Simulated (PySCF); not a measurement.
**Spin–spin coupling calculation, with input and output: C3H10AlNO**

The run: spin–spin coupling calculation of C3H10AlNO. Method and program: revPBE/6-31G* indirect spin-spin coupling, non-relativistic, gas phase (PySCF 2.14.0).

The geometry comes from this level: GFN2-xTB.

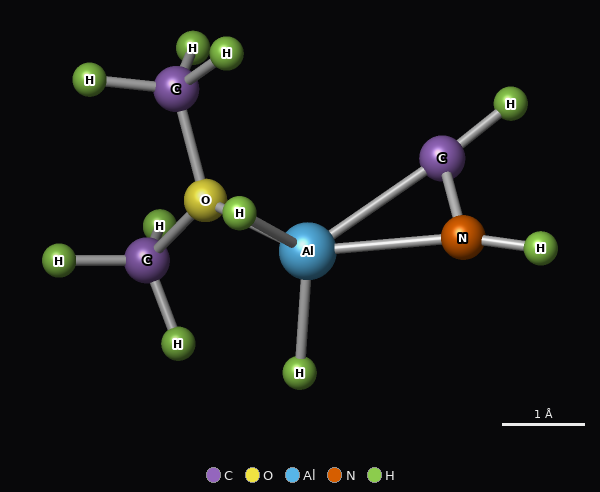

*The input geometry (ball-and-stick view, seen at a tilt). Sticks mark near contacts.*

The input:
```
{"job": {"kind": "j", "xc": "revPBE", "basis": "6-31G*"}, "charge": 0, "multiplicity": 1}
C     -1.387728     1.036694    -0.156478
O     -0.784664    -0.235894    -0.156282
C     -1.646987    -1.275812    -0.549917
Al     1.016349    -0.326454     0.540274
C      2.028516     0.881676    -0.743792
N      2.820976     0.196128     0.011170
H     -2.236703     1.066633     0.532705
H     -0.617633     1.733134     0.180126
H     -1.721091     1.307920    -1.163257
H     -2.021592    -1.106380    -1.564087
H     -2.491162    -1.365208     0.140459
H     -1.053415    -2.187706    -0.520583
H      1.065807    -1.887170     0.393221
H      0.694688     0.316151     1.928961
H      2.491636     1.567155    -1.477130
H      3.835405     0.288078    -0.084187
```

The first line tells a small driver script what to run in PySCF; the rest is the geometry in Å.

Machine: 1 CPU thread, shared host.

Launched with:
```bash
OMP_NUM_THREADS=1 python <driver script> task.json out
```

The program's output:
```
coarse grid: 13232 points
cycle   1  E = -492.5150276227  dE =  4.540e-01  |g| = 5.773e-01  |ddm| = 3.474e+00
cycle   2  E = -492.3991728046  dE =  1.159e-01  |g| = 9.558e-01  |ddm| = 1.696e+00
cycle   3  E = -492.5912765516  dE = -1.921e-01  |g| = 1.800e-01  |ddm| = 1.085e+00
cycle   4  E = -492.5972268254  dE = -5.950e-03  |g| = 8.259e-02  |ddm| = 2.010e-01
cycle   5  E = -492.5987547544  dE = -1.528e-03  |g| = 3.267e-02  |ddm| = 8.601e-02
cycle   6  E = -492.5989771464  dE = -2.224e-04  |g| = 6.974e-03  |ddm| = 2.794e-02
cycle   7  E = -492.5989895890  dE = -1.244e-05  |g| = 1.142e-03  |ddm| = 8.454e-03
cycle   8  E = -492.5989900140  dE = -4.251e-07  |g| = 2.350e-04  |ddm| = 1.791e-03
final grid: 121440 points
cycle   9  E = -492.5169595771  dE = -6.615e-06  |g| = 1.826e-02  |ddm| = 3.073e-02
cycle  10  E = -492.5168256630  dE =  1.339e-04  |g| = 3.185e-02  |ddm| = 3.660e-02
cycle  11  E = -492.5170271501  dE = -2.015e-04  |g| = 4.498e-03  |ddm| = 2.309e-02
cycle  12  E = -492.5170319555  dE = -4.805e-06  |g| = 1.024e-03  |ddm| = 4.396e-03
cycle  13  E = -492.5170321933  dE = -2.378e-07  |g| = 2.687e-04  |ddm| = 1.033e-03
cycle  14  E = -492.5170322102  dE = -1.694e-08  |g| = 3.080e-05  |ddm| = 2.451e-04
cycle  15  E = -492.5170322105  dE = -2.781e-10  |g| = 7.515e-06  |ddm| = 4.730e-05
```

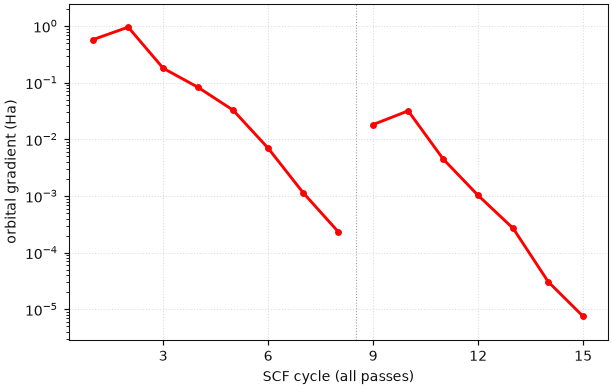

*Convergence of the self-consistent field: orbital gradient against the SCF cycle. The dotted line marks the change from a coarse to the final integration grid.*

The first 8 cycles use a coarse grid, the final grid takes over at cycle 9, and the field converges after 15 cycles in all.

```
converged SCF energy = -492.5170322105

Indirect spin-spin couplings (Hz)
  i      j    bonds     total        FC       PSO       DSO        SD
  0 C    1 O    1      8.249     9.144    -0.751    -0.144         -
  0 C    2 C    2     -1.229    -0.975    -0.209    -0.045         -
  0 C    3 Al   2      1.216     1.366    -0.134    -0.016         -
  0 C    4 C    3      2.563     2.553    -0.020     0.029         -
  0 C    5 N    4     -0.396    -0.416     0.001     0.023    -0.004
  0 C    6 H    1    149.115   148.169     0.081     0.865         -
  0 C    7 H    1    150.776   149.863     0.006     0.906         -
  0 C    8 H    1    148.844   147.894     0.080     0.869         -
  0 C    9 H    3      1.594     1.617     0.020    -0.044         -
  0 C   10 H    3      1.370     1.402     0.030    -0.061         -
  0 C   11 H    3      8.589     8.853     0.357    -0.621         -
  0 C   12 H    3      2.824     3.048     0.169    -0.393         -
  0 C   13 H    3      2.649     2.584    -0.021     0.086         -
  0 C   15 H    5      0.524     0.669     0.164    -0.309         -
  1 O    2 C    1      8.091     8.951    -0.718    -0.142         -
  1 O    4 C    2    -14.496   -14.487     0.015    -0.024         -
  1 O    5 N    3      3.887     3.901    -0.000    -0.013    -0.001
  1 O    6 H    2     -2.062    -1.629    -0.502     0.069         -
  1 O    7 H    2     -7.389    -6.747    -0.618    -0.024         -
  1 O    8 H    2     -2.258    -1.825    -0.497     0.065         -
  1 O    9 H    2     -2.305    -1.901    -0.474     0.070         -
  1 O   10 H    2     -2.091    -1.694    -0.469     0.071         -
  1 O   11 H    2     -6.799    -6.202    -0.590    -0.007         -
  1 O   12 H    2    -17.508   -17.508     0.116    -0.116         -
  1 O   13 H    2     -9.530    -9.577     0.125    -0.078         -
  1 O   14 H    3     -4.036    -4.062    -0.045     0.071         -
  1 O   15 H    4     -3.603    -3.715    -0.089     0.201         -
  2 C    3 Al   2      2.924     3.205    -0.236    -0.044         -
  2 C    4 C    3      0.255     0.277     0.019    -0.041         -
  2 C    6 H    3      1.569     1.596     0.027    -0.055         -
  2 C    7 H    3      8.616     8.874     0.356    -0.613         -
  2 C    8 H    3      1.358     1.389     0.031    -0.062         -
  2 C    9 H    1    148.765   147.827     0.096     0.843         -
  2 C   10 H    1    149.557   148.628     0.088     0.840         -
  2 C   11 H    1    150.615   149.765     0.015     0.836         -
  2 C   12 H    3      2.770     2.681    -0.044     0.133         -
  2 C   13 H    3      1.339     1.468     0.126    -0.255         -
  3 Al   4 C    1     71.690    71.780    -0.182     0.093         -
  3 Al   5 N    2      8.156     7.637     0.450    -0.042     0.110
  3 Al   6 H    3      0.450     0.605     0.096    -0.251         -
  3 Al   7 H    3      0.963     1.008    -0.328     0.283         -
  3 Al   8 H    3      0.521     0.746     0.072    -0.296         -
  3 Al   9 H    3      0.705     0.914     0.104    -0.313         -
  3 Al  10 H    3      0.725     0.883     0.101    -0.259         -
  3 Al  11 H    3      0.841     0.819    -0.086     0.109         -
  3 Al  12 H    1    216.337   217.201    -1.354     0.490         -
  3 Al  13 H    1    225.307   226.174    -1.347     0.480         -
  3 Al  14 H    2     14.447    14.790     0.131    -0.474         -
  3 Al  15 H    3     -6.390    -6.053     0.333    -0.669         -
  4 C    5 N    1      1.616    -6.460     8.490    -0.057    -0.357
  4 C    6 H    4     -0.473    -0.406     0.139    -0.206         -
  4 C    7 H    4     -0.771    -1.043    -0.139     0.411         -
  4 C    8 H    4     -0.152    -0.187    -0.035     0.070         -
  4 C    9 H    4     -0.181    -0.175     0.060    -0.066         -
  4 C   10 H    4      0.417     0.521     0.155    -0.259         -
  4 C   11 H    4      0.168     0.219     0.053    -0.104         -
  4 C   12 H    2     -2.097    -1.798     0.010    -0.309         -
  4 C   13 H    2      2.508     2.720    -0.007    -0.206         -
  4 C   14 H    1    117.521   118.496    -1.753     0.777         -
  4 C   15 H    2     -4.679    -1.323    -2.515    -0.842         -
  5 N    7 H    5      0.236     0.177     0.017     0.027     0.014
  5 N   12 H    3     -5.786    -5.819     0.035     0.003    -0.005
  5 N   13 H    3     -2.102    -2.180     0.018     0.045     0.016
  5 N   14 H    2      2.350     0.669     1.458     0.203     0.020
  5 N   15 H    1    -48.681   -47.453    -0.778    -0.350    -0.100
  6 H    7 H    2    -14.543   -13.537     1.181    -2.187         -
  6 H    8 H    2     -9.776    -8.733     1.276    -2.319         -
  6 H    9 H    4      0.600     0.966     0.388    -0.754         -
  6 H   10 H    4      0.646     0.214    -0.877     1.309         -
  6 H   11 H    4     -1.033    -0.294     1.127    -1.867         -
  6 H   12 H    4     -0.514     0.120     0.613    -1.246         -
  6 H   14 H    5     -0.470    -0.065     0.594    -0.999         -
  6 H   15 H    6     -0.645    -0.083     0.676    -1.238         -
  7 H    8 H    2    -14.366   -13.350     1.176    -2.192         -
  7 H    9 H    4     -0.960    -0.245     1.100    -1.816         -
  7 H   10 H    4     -0.992    -0.281     1.086    -1.797         -
  7 H   11 H    4      0.953     1.736     1.318    -2.101         -
  7 H   12 H    4     -0.539     0.547     0.399    -1.485         -
  7 H   13 H    4     -0.171    -0.922    -0.854     1.605         -
  7 H   15 H    6     -0.709    -0.271     0.510    -0.948         -
  8 H    9 H    4      0.623     0.177    -0.900     1.346         -
  8 H   10 H    4      0.551     0.955     0.455    -0.859         -
  8 H   11 H    4     -0.983    -0.257     1.104    -1.830         -
  8 H   13 H    4     -0.627    -0.083     0.738    -1.282         -
  8 H   15 H    6     -0.557    -0.068     0.588    -1.077         -
  9 H   10 H    2     -9.928    -8.862     1.291    -2.357         -
  9 H   11 H    2    -14.405   -13.291     1.273    -2.387         -
  9 H   12 H    4     -0.478    -0.221     0.491    -0.748         -
  9 H   14 H    5     -0.236    -0.045     0.265    -0.456         -
  9 H   15 H    6     -0.491    -0.042     0.539    -0.987         -
 10 H   11 H    2    -14.614   -13.523     1.265    -2.357         -
 10 H   12 H    4     -0.500    -0.343     0.348    -0.505         -
 10 H   13 H    4     -0.323    -0.127     0.200    -0.396         -
 10 H   14 H    5     -0.414     0.031     0.616    -1.061         -
 10 H   15 H    6     -0.546    -0.016     0.628    -1.158         -
 11 H   12 H    4     -0.152    -1.424    -1.128     2.400         -
 11 H   13 H    4     -0.409     0.160     0.227    -0.795         -
 11 H   14 H    5     -0.369    -0.001     0.397    -0.765         -
 11 H   15 H    6     -0.445    -0.017     0.424    -0.852         -
 12 H   13 H    2     12.180    13.898    -0.064    -1.655         -
 12 H   14 H    3     -2.152    -1.223     0.657    -1.586         -
 12 H   15 H    4     -0.573     0.046     0.712    -1.330         -
 13 H   14 H    3     -1.487    -0.666     0.612    -1.434         -
 13 H   15 H    4     -1.831    -1.041     0.780    -1.570         -
 14 H   15 H    3     24.142    25.187    -0.406    -0.639         -
```

Key numbers:

```tsv
quantity	value
outcome	converged
total energy	−492.517032 hartree
HOMO	−4.96 eV
LUMO	−1.10 eV
dipole moment	3.86 D
wall time	18 s
peak memory	0.49 GiB
```

Notes:

Settings chosen away from the usual ones: revPBE/6-31G*.

Hardware: one thread of Arm Neoverse V1. The machine was shared with other jobs.
